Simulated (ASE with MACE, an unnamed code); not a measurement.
# Adsorption of TiCl4 on W(110): energy and structure

How much energy does the adsorption of TiCl4 on W(110) release or cost, and how far does that hang on the level of theory?

Calculated with the unnamed code: Kohn-Sham DFT, PBE+D3(BJ), PAW (set soft_2), plane waves; cutoff 420 eV, fermi-dirac smearing of 0.1 eV (for the slabs). Every cell is relaxed with this functional, then solved at fixed geometry with r2SCAN+D4 and PBE+D3(BJ) on a denser mesh. Cutoffs: 420 eV for PBE+D3(BJ); 500 eV for r2SCAN+D4.

**The cells**

The cell holds 36 atoms: 36 W. Its edges and angles: a = 9.540 Å, b = 8.262 Å, c = 22.746 Å, α = 90.0°, β = 90.0°, γ = 54.7°. It derives from W (W(110)). The starting structure: Bcc W(110), 3 x 3 cells, four layers (lattice constants typed as starting values near PBE's), about 15 Å of vacuum, lower atoms held. Vacuum lies along c. 18 atoms are held.

- TiCl4 on W(110): one whole molecule of TiCl4 lowered over a top site, eased by MACE.

Molecules sit alone in boxes of 14 to 15 Å, at Γ at every level, with a smearing of 0.01 eV.

The input of the single point on the relaxed bare surface:

```yaml
crystal:
  lattice:
    - [9.54, 0.0, 0.0]
    - [4.77, 6.7458, 0.0]
    - [0.0, 0.0, 22.7458]
  atoms:
    - { symbol: W, position: [0.83333, 0.33333, 0.04396] }
    - { symbol: W, position: [0.16667, 0.33333, 0.04396] }
    - { symbol: W, position: [0.5, 0.33333, 0.04396] }
    - { symbol: W, position: [0.83333, 0.66667, 0.04396] }
    [... 30 atom lines left out ...]
    - { symbol: W, position: [0.33333, 0.66667, 0.33576] }
    - { symbol: W, position: [0.66667, 0.66667, 0.33576] }
kpoints:
  mp_grid: { grid: [3, 3, 1] }
hamiltonian:
  xc: pbe
  dispersion: d3bj
scf:
  occupations: { method: fermi_dirac, width: 0.1 }
output:
  forces: true
  populations: true
  dos:
    method: { smearing: { sigma: 0.08 } }
    de: 0.1
    projected:
      site_lists:
        W: [W]
        slab: [... 36 sites ...]
  eigenvalues: true
  write_density: true
  write_potential: true
  volumetric_format: npy
```

| cell | formula | k-mesh | relaxation steps | gain on relaxing (eV) | free energy, PBE+D3(BJ) (eV) | time of its runs on this page |
| --- | --- | --- | --- | --- | --- | --- |
| W(110) | W36 | 3×3×1 | 4 | 0.31 | -373845.571 | 27 s |
| TiCl4 on W(110) | TiW36Cl4 | 3×3×1 | 47 | 4.20 | -380675.736 | 82 s |
| TiCl4 | TiCl4 | 1×1×1 | 3 | 0.03 | -6825.915 | 11 s |

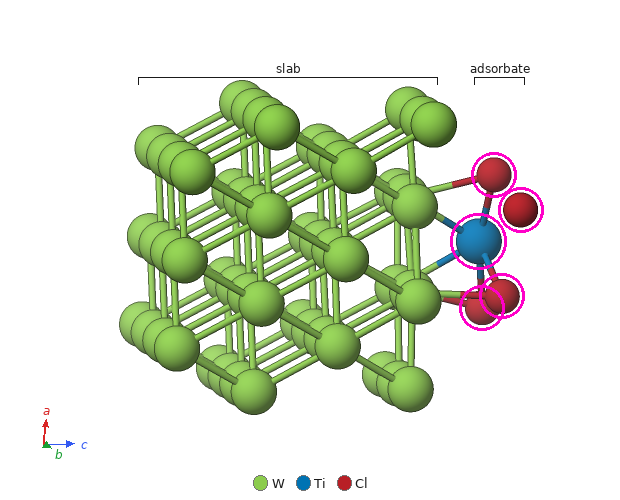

TiCl4 on W(110), relaxed; added atoms are ringed. Bonds to atoms that aren't drawn are left out. Some periodic images of atoms are drawn too.

**Reaction energies**

Products less reactants, from the free energies above and their like at the other levels, in eV; negative values release energy:

```
             change  PBE+D3(BJ)  r2SCAN+D4  PBE+D3(BJ), denser mesh
adsorption of TiCl4       -4.25      -3.66                    -4.21
```

Worked for the first row at PBE+D3(BJ): (-380675.736) − (-373845.571) − (-6825.915) = -4.250 eV (from unrounded energies).

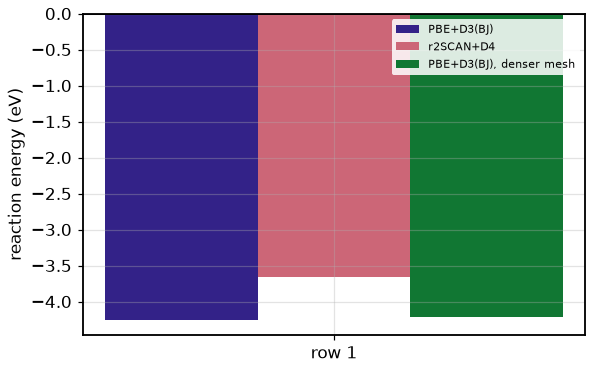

Reaction energies by row of the table and level of theory.

**What the relaxations did**

Bonds are pairs closer than 1.18 times the sum of covalent radii; a bond counts as made or broken only if it crosses from under that bound to over 1.3 times, or back. All concern the added atoms.

| cell | bonds to the surface at the end | nearest contact (Å) | made in DFT | broken in DFT | largest move (Å) |
| --- | --- | --- | --- | --- | --- |
| TiCl4 on W(110) | 4 Cl–W and 4 Ti–W | Cl–W 2.49 | 4 Ti–W and 4 Cl–W | none | 6.65 |

**Findings**

The change releases 4.25 eV at PBE+D3(BJ). The molecule stays whole and bonds to the surface (its most stretched bond, Cl–Ti, goes from 2.18 Å in the gas to 2.42 Å). At the same geometries the levels give -4.25 (PBE+D3(BJ)) to -3.66 eV (r2SCAN+D4) and the denser mesh moves it by +0.04 eV.

Limits: These are static energies with no barriers, zero-point energy or heat. Where a gas molecule is taken up, its entropy is lost, which at room temperature and above is worth several tenths of an eV to over 1 eV a molecule and isn't counted. All slabs, the starting one too, were first eased by a machine-learned potential, and one starting arrangement a cell was relaxed; others may lie lower. Only one face is changed, and the cells carry no dipole correction. Levels with D3 or D4 differ in the size of their dispersion terms as well as in the functional. Pairwise D3 takes no account of screening in a metal. Spin–orbit coupling is left out, which matters for the levels of the heavy elements. In some runs the program notes that positions were snapped to a detected symmetry and the exchange-correlation potential is rough where the density is thin.

Measured cost of this study's runs, whether or not they are used above, on shared hosts:

| program | run | level | formula | atoms | k-mesh | cutoff | hardware | runs | wall time |
| --- | --- | --- | --- | --- | --- | --- | --- | --- | --- |
| unnamed code | SCF | PBE+D3(BJ) | W | 36 | 3×3×1 to 4×4×1 | 420 eV | 1 × NVIDIA H100 80GB HBM3 with 5 threads of AMD EPYC 7R13 (Zen 3) | 2 | 3.8 to 4.8 s each |
| unnamed code | relaxation of atoms | PBE+D3(BJ) | W | 36 | 3×3×1 | 420 eV | 1 × NVIDIA H100 80GB HBM3 with 5 threads of AMD EPYC 7R13 (Zen 3) | 1 | 6.5 s |
| unnamed code | SCF and DOS | PBE+D3(BJ) | W | 36 | 3×3×1 | 420 eV | 1 × NVIDIA H100 80GB HBM3 with 5 threads of AMD EPYC 7R13 (Zen 3) | 1 | 6.4 s |
| unnamed code | relaxation of atoms | PBE+D3(BJ) | TiW36Cl4 | 41 | 3×3×1 | 420 eV | 1 × NVIDIA H100 80GB HBM3 with 5 threads of AMD EPYC 7R13 (Zen 3) | 1 | 67 s |
| unnamed code | SCF and DOS | PBE+D3(BJ) | TiW36Cl4 | 41 | 3×3×1 | 420 eV | 1 × NVIDIA H100 80GB HBM3 with 5 threads of AMD EPYC 7R13 (Zen 3) | 1 | 4.2 s |
| unnamed code | relaxation of atoms | PBE+D3(BJ) | TiCl4 | 5 | 1×1×1 | 420 eV | 1 × NVIDIA H100 80GB HBM3 with 5 threads of AMD EPYC 7R13 (Zen 3) | 1 | 3.1 s |
| unnamed code | SCF and DOS | PBE+D3(BJ) | TiCl4 | 5 | 1×1×1 | 420 eV | 1 × NVIDIA H100 80GB HBM3 with 5 threads of AMD EPYC 7R13 (Zen 3) | 1 | 2.3 s |
| unnamed code | SCF | r2SCAN+D4 | W | 36 | 3×3×1 | 500 eV | 1 × NVIDIA H100 80GB HBM3 with 5 threads of AMD EPYC 7R13 (Zen 3) | 1 | 5.5 s |
| unnamed code | SCF | r2SCAN+D4 | TiW36Cl4 | 41 | 3×3×1 | 500 eV | 1 × NVIDIA H100 80GB HBM3 with 5 threads of AMD EPYC 7R13 (Zen 3) | 1 | 6.5 s |
| unnamed code | SCF | r2SCAN+D4 | TiCl4 | 5 | 1×1×1 | 500 eV | 1 × NVIDIA H100 80GB HBM3 with 5 threads of AMD EPYC 7R13 (Zen 3) | 1 | 3.5 s |
| unnamed code | SCF | PBE+D3(BJ) | TiW36Cl4 | 41 | 4×4×1 | 420 eV | 1 × NVIDIA H100 80GB HBM3 with 5 threads of AMD EPYC 7R13 (Zen 3) | 1 | 4.6 s |
| unnamed code | SCF | PBE+D3(BJ) | TiCl4 | 5 | 1×1×1 | 420 eV | 1 × NVIDIA H100 80GB HBM3 with 5 threads of AMD EPYC 7R13 (Zen 3) | 1 | 2.5 s |

[Logs are printed without paths, hosts, clocks, repeated set-up lines and the standing remarks that a program may print on its own settings, such as how far it seeks lower states.]

[Hosts, paths, dates, database ids (printed as entryN), source tags and the programs' standing remarks are cut or masked in the printed files.]
